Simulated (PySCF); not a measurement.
# C$_{3}$H$_{11}$OSi$_{2}$ (SMILES C[Si](C)(C)O[SiH2]) (doublet): what the fields show

Input file:

```
{"job": {"kind": "epr", "basis": "pcH-1"}, "charge": 0, "multiplicity": 2}
C      0.078340    -1.314745     1.339386
Si    -0.227055     0.109452     0.113213
C     -1.186444    -0.505015    -1.411542
C     -1.117207     1.563733     0.953523
O      1.216359     0.689527    -0.386297
Si     2.708212     0.625471    -1.021974
H     -0.847767    -1.652776     1.793462
H      0.742422    -1.004116     2.140826
H      0.535496    -2.169951     0.849780
H     -0.661307    -1.314320    -1.910735
H     -2.172235    -0.870020    -1.141148
H     -1.319074     0.293342    -2.135644
H     -1.218009     2.408172     0.278939
H     -2.113684     1.277140     1.273929
H     -0.575104     1.908237     1.828781
H      2.605284     0.177799    -2.405156
H      3.544775    -0.209900    -0.169253
```

Command:

```sh
OMP_NUM_THREADS=1 python probes_run.py task.json out
```

Geometry: GFN2-xTB.

Computed with UKS B3LYP, pcH-1 on C H O Si, non-relativistic, mean-field spin-orbit, GIAO in PySCF 2.14.0, density-fitted response routines.

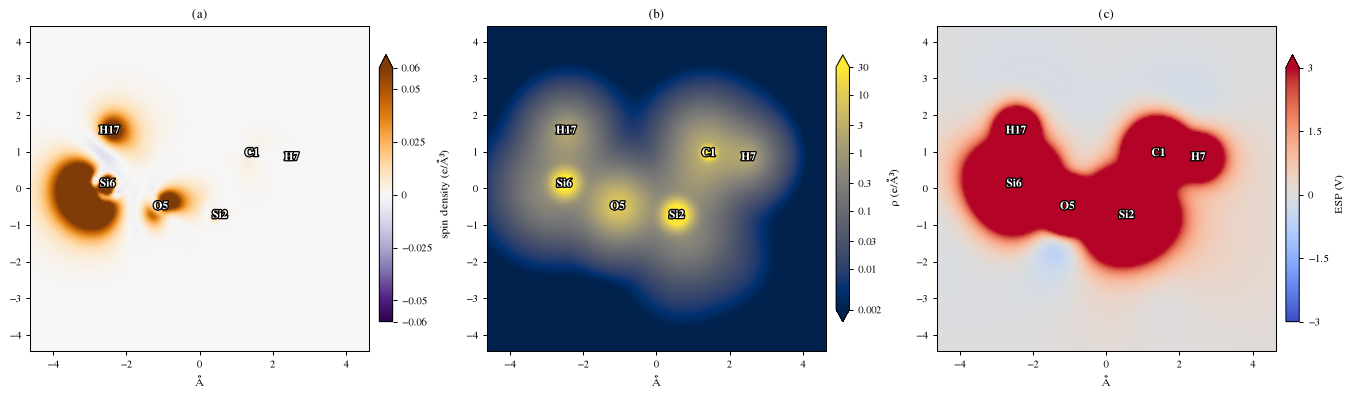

Figure 1. (a) spin density; (b) electron density; (c) electrostatic potential on the plane of atoms Si2, C1 and H7.

What does the map show?

Answer.
- Atoms in the plane: C, Si, O and H.
- Si–O (1.62 Å): ρ at the midpoint is about 1.1 e/Å³.
- C–Si (1.90 Å): ρ is about 0.93 e/Å³ halfway.
- C–H (1.09 Å): ρ is about 1.9 e/Å³ halfway.
- Si–H (1.46 Å): ρ at the midpoint is about 0.83 e/Å³.
- The unpaired spin (1 electron) lies mostly on Si6 (about 0.8) and O5 (about 0.1), in electrons by Hirshfeld's partition.
- In this plane, outside the dense part of the molecule, the potential is most negative (−0.6 V) near O5.

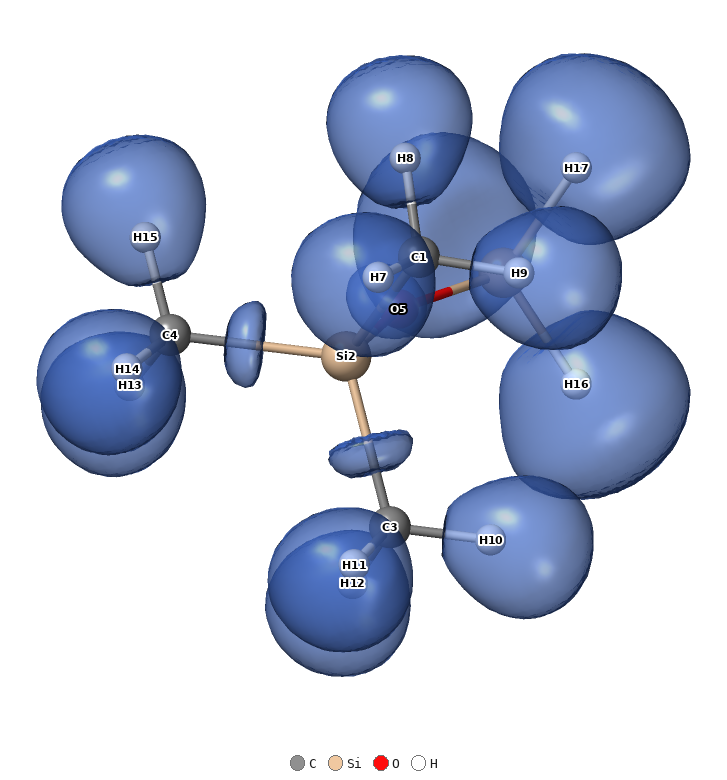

Figure 2. Isosurface of the electron localisation function at 0.9 (blue), seen at an oblique angle. Only the valence region is drawn (cores and ρ < 0.01 e/Å³ removed).

What do the ELF domains correspond to?

Answer. The surface consists of three regions between bonded C–Si atoms (shared pairs), eleven regions around hydrogen nuclei and one lobe on Si, pointing away from the bonds (non-bonding electrons).


Si–O (1.62 Å): the ELF peaks at about 0.85 between the atoms: a polar covalent bond. C–Si (1.90 Å): the ELF peaks at about 0.95 between the atoms; localised, covalent bonding.

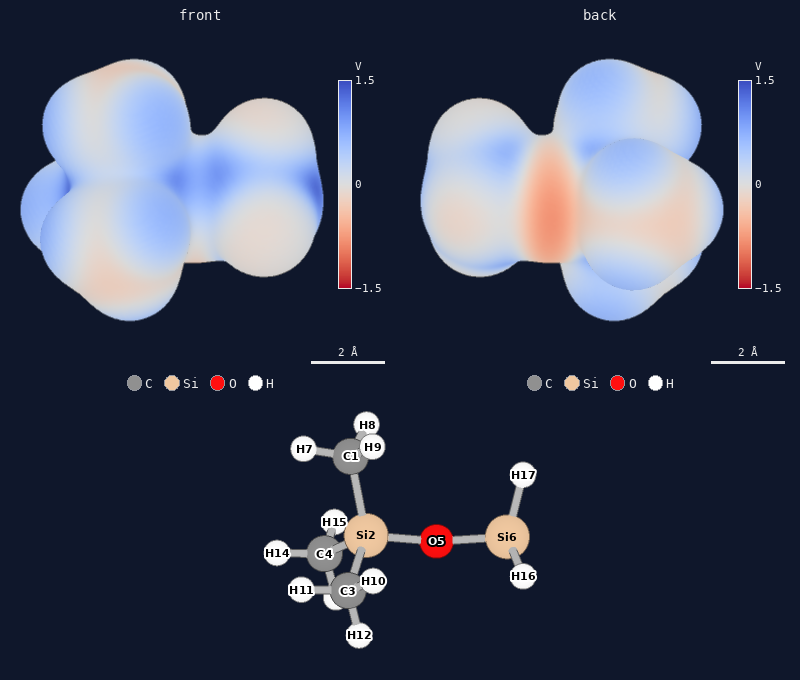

Figure 3. The electrostatic potential painted on the density surface at 0.002 e/bohr³, seen from the front and from behind; red is negative and blue positive. The bare structure is drawn below in the same view.

Which sites attract a positive test charge, and which a negative one?

Answer. A positive charge is drawn to the negative regions and a negative charge to the positive ones. The most negative region (about −0.7 V) lies over O5, the most positive (about +1.1 V) over Si2 and Si6.

The PySCF run behind this (17 atoms in its input) took 95 s (wall time) on one thread of Arm Neoverse V1, with a peak memory of 0.96 GiB. The host was shared with other jobs, which can slow a run.
